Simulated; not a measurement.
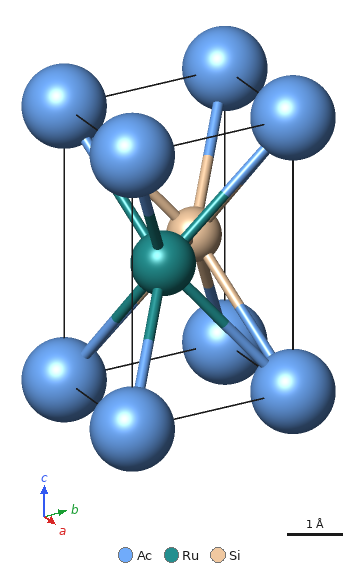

Starting structure of solid AcSiRu (built on the BaPtSb type) (coarse preliminary run). A ball-and-stick model of the cell of the calculation, seen slightly off an axis.

Case: volume 27.210 Å^3/atom.

The calculation used DFT LDA, scalar-relativistic, plane waves, PAW.

Input
```yaml
crystal:
  lattice:
    - [4.2904279941, 0.0, 0.0]
    - [-2.1452139971, 3.715619636, 0.0]
    - [0.0, 0.0, 5.1205705619]
  atoms:
    - { symbol: Ac, position: [0.0, 0.0, 0.0] }
    - { symbol: Ru, position: [0.6666666667, 0.3333333333, 0.5] }
    - { symbol: Si, position: [0.3333333333, 0.6666666667, 0.5] }
basis:
  ecutwfc: 600
  ecutrho_ratio: 5
kpoints:
  mp_grid: { grid: [6, 6, 4] }
hamiltonian:
  xc: lda
scf:
  occupations: { method: gaussian, width: 0.05 }
output:
  forces: true
  stress: true
  eigenvalues: true
relax:
  f_tol: 0.04
  max_steps: 40
  cell: { stress_tol: 0.4, fix: [volume] }
```

Command:
```bash
dft run input.yaml --threads 4 --pin off --max-ram 4096MiB --backend cpu --events-out ev --progress --plain --runs-dir out
```

**What does the optimiser find from here?**

No atom moves by more than 0.005 Å relative to the cell. The drawn cell changes at constant volume: a = b 4.290 → 4.307 Å (+0.4 %), c 5.121 → 5.082 Å (−0.7 %). Near-neighbour distances that change, for instance: Ru2–Si3 2.477 → 2.486 Å, Ac1–Si3 3.562 → 3.555 Å, Ac1–Ru2 3.562 → 3.555 Å. The space group stays P-6m2 (No. 187). The energy falls by 2.5 meV per cell of the calculation in 1 accepted move (2 points after the start). All forces vanish by symmetry, so only the cell relaxes. The pressure goes from −14.33 to −14.48 GPa. At 1 point the geometry stayed and the basis and grid were re-selected for the new cell (energy shift of less than 0.05 meV per cell of the calculation at most each time).

Final geometry:

```
CELL_PARAMETERS angstrom
4.30652 0.00000 0.00000
-2.15326 3.72955 0.00000
0.00000 0.00000 5.08238
ATOMIC_POSITIONS crystal
Ac 0.00000 0.00000 0.00000
Ru 0.66667 0.33333 0.50000
Si 0.33333 0.66667 0.50000
```

Run time: the LDA fixed-volume relaxation behind this (3 atoms in its input) took 15 s of wall time on 4 threads of Arm Neoverse N1. The host was shared, so the time is rough. The program was a development build.
